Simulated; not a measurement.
# States layer by layer in five layers of 2H-WSTe

The density of states of five layers of 2H-WSTe, projected onto the atoms of each layer (PBE-D3(BJ), 18 × 18 k-points in the plane). Symbols along the top name the layers, the dashed line is the Fermi level. The brightest or darkest 1 % of values share one colour.

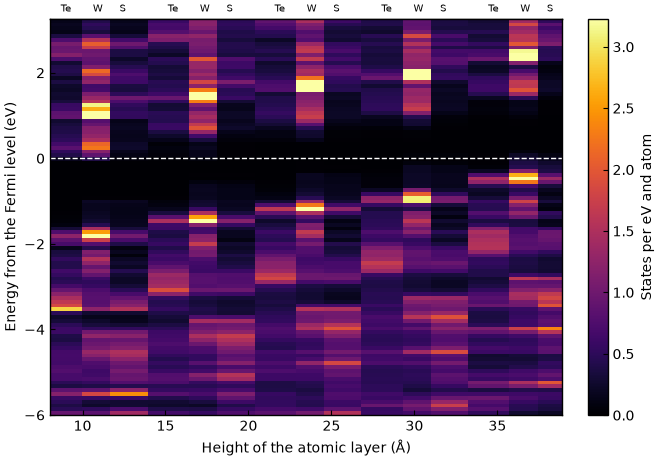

Within 1 eV of the Fermi level the W layer at 10.9 Å has the most states, 0.78 per eV and atom, and the S layers at 18.9 and 25.3 Å the fewest, 0.08. Only some of the empty bands were computed, so the map stops below the last of them and may lack states near its top. Spin–orbit coupling is left out. Whether such a sheet can be made isn't tested here.

Measured cost: 3.5 min on 4 threads of Arm Neoverse V1, shared host (SCF, bands and DOS, PBE-D3(BJ), TeWS, 15 atoms, k-mesh 18×18×1, cutoff 420 eV).
